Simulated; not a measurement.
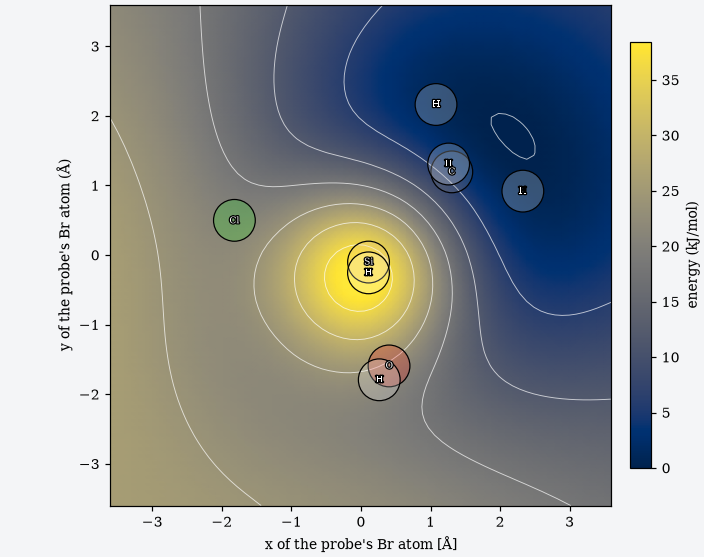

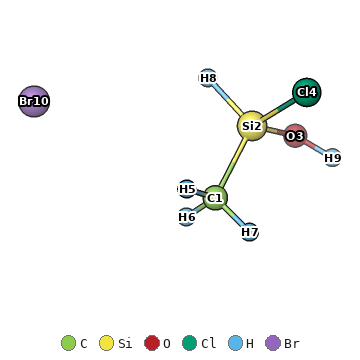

Energy landscape of CH₅ClOSi (SMILES C[SiH](O)Cl) with the probe Br-. The probe is moved over a plane parallel to the molecule's main plane, 4.21 Å above it. Coordinates scanned: (1) x of the probe's Br atom; (2) y of the probe's Br atom. Nothing is relaxed (molecule and probe rigid). The grid has 13 × 13 points. Points are written as (first, second). All energies are given in kJ/mol relative to the lowest grid point. Theory: RHF/def2-SVPD.

The picture shows a smooth colour map with a few white contour lines, labelled circles for the molecule's atoms, projected on the plane. Between grid points the surface is interpolated. The second picture is the structure at the lowest point.

What does the map say about the system?

The lowest grid point is at (2.4 Å, 1.8 Å) [nearest 1 H at 3.84 Å]. It is the only kind of minimum in the scanned range. The highest grid point, (0.0 Å, −0.6 Å) [nearest 1 H at 2.33 Å], lies 38.4 kJ/mol above the lowest. Fitted over the points near the minimum, the curvatures are about 0.013 and 0.059 eV/Å² along the soft and the stiff direction.

The input of one point:

```yaml
crystal:
  periodic: [false, false, false]
  atoms:
    - { symbol: C, position_ang: [1.305837, 1.19539, -0.149783] }
    - { symbol: Si, position_ang: [0.109025, -0.100715, 0.448403] }
    - { symbol: O, position_ang: [0.403695, -1.593311, -0.178356] }
    - { symbol: Cl, position_ang: [-1.818557, 0.498636, -0.120264] }
    - { symbol: H, position_ang: [1.078791, 2.163583, 0.300521] }
    - { symbol: H, position_ang: [2.326685, 0.918749, 0.124163] }
    - { symbol: H, position_ang: [1.260029, 1.308297, -1.234761] }
    - { symbol: H, position_ang: [0.108273, -0.255817, 1.907973] }
    - { symbol: H, position_ang: [0.262974, -1.792666, -1.088784] }
    - { symbol: Br, position_ang: [2.4, 1.8, 4.21] }
total_charge: -1
basis:
  gaussian: { orbitals: def2-SVPD }
hamiltonian:
  xc: hf
output:
  forces: true
```

Each point was launched as `dft run input.yaml --threads 1 --pin off --max-ram 2560MiB --backend cpu --events-out ev --progress --plain --runs-dir out`. Time for the 169 points that were run: 26 min on 1 thread of Arm Neoverse V2, on a shared host.
